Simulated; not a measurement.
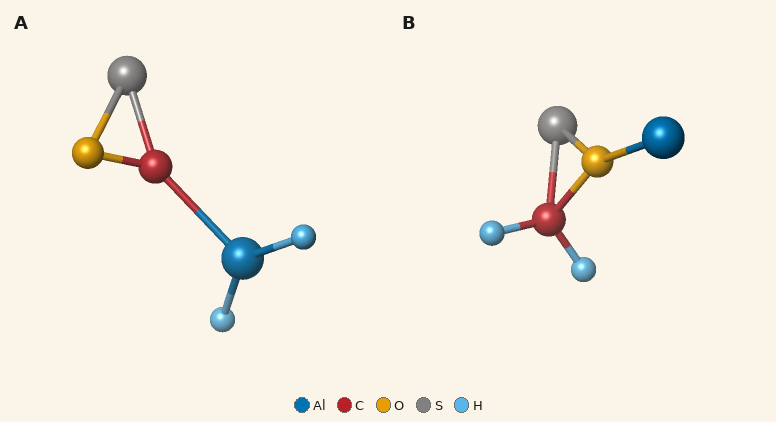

2 stationary structures of one formula. State: charge +1, singlet. Geometries: PBE0-D4/def2-TZVP. Electronic energies: RHF-CCSD(T) (frozen core)/def2-TZVPP, without zero-point energy. No frequency run is at hand to confirm each as a minimum.

Which is lowest in energy, and by how much?

Answer. B is lowest (Cs); A lies 207.9 kJ/mol above it (Cs).

Give E(B) − E(A) in kJ/mol at these levels too: PBE-D4/def2-TZVPP; PBE0-D4/def2-TZVPP; r2SCAN-D4/def2-TZVPP; PBE0-D4/def2-TZVP; RHF-CCSD(T) (frozen core)/def2-TZVPP; ωB97M-V/def2-TZVPP; B3LYP-D4/def2-TZVPP.

| level | E(B) − E(A) (kJ/mol) |
| --- | --- |
| PBE-D4/def2-TZVPP | −202.4 |
| PBE0-D4/def2-TZVPP | −221.1 |
| r2SCAN-D4/def2-TZVPP | −187.2 |
| PBE0-D4/def2-TZVP | −219.7 |
| RHF-CCSD(T) (frozen core)/def2-TZVPP | −207.9 |
| ωB97M-V/def2-TZVPP | −232.4 |
| B3LYP-D4/def2-TZVPP | −220.1 |

Timing: 14 timed runs behind this (inputs of 6 atoms) took 0.7 to 23 s of wall time each (median 1.3 s), on 2 threads of AMD EPYC 9B45. The hosts were shared, so the times are rough. The program was a development build.
